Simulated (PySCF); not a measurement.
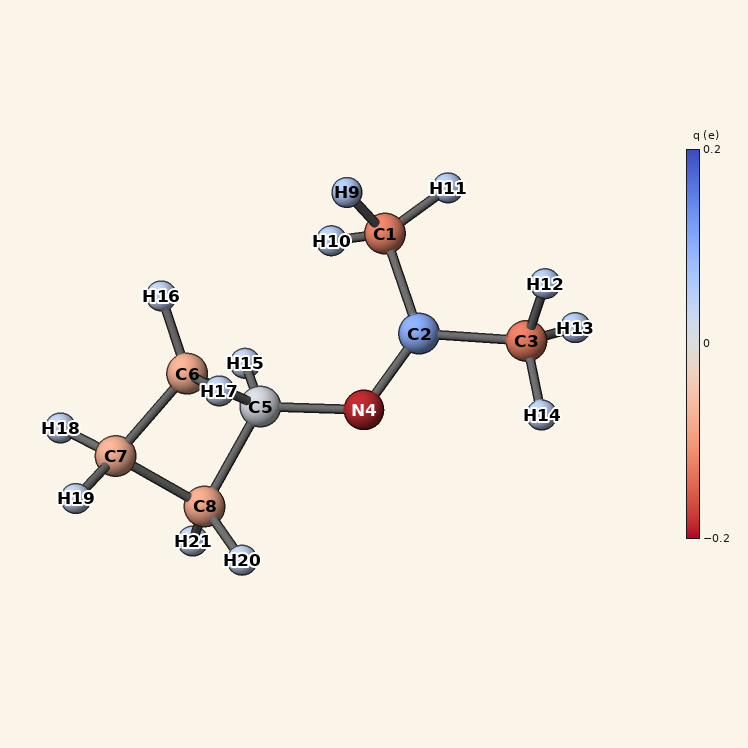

Atoms are coloured by their Hirshfeld charges. The geometry was computed by an optimisation with PBE0-D3(BJ)/def2-SVP. No frequency run is at hand to confirm it as a minimum. Method: PBE0/pcSseg-1 in chloroform (IEF-PCM) (PySCF 2.14.0).

Which atom carries the highest charge (most positive or least negative)?

Answer. C2 (0.10 e).

And the lowest?

Answer. N4 (−0.19 e).

Give the Hirshfeld charges atom by atom.

```csv
atom,value (e)
C1,−0.12
C2,0.10
C3,−0.12
N4,−0.19
C5,0.01
C6,−0.07
C7,−0.07
C8,−0.08
H9,0.06
H10,0.05
H11,0.05
H12,0.05
H13,0.05
H14,0.04
H15,0.03
H16,0.04
H17,0.04
H18,0.04
H19,0.04
H20,0.03
H21,0.03
```

Run time: the PBE0/pcSseg-1 NMR shielding run behind this (21 atoms in its input) needed 43 s on one thread of AMD EPYC 7R43, with a peak memory of 1.1 GiB. The host was shared with other jobs.
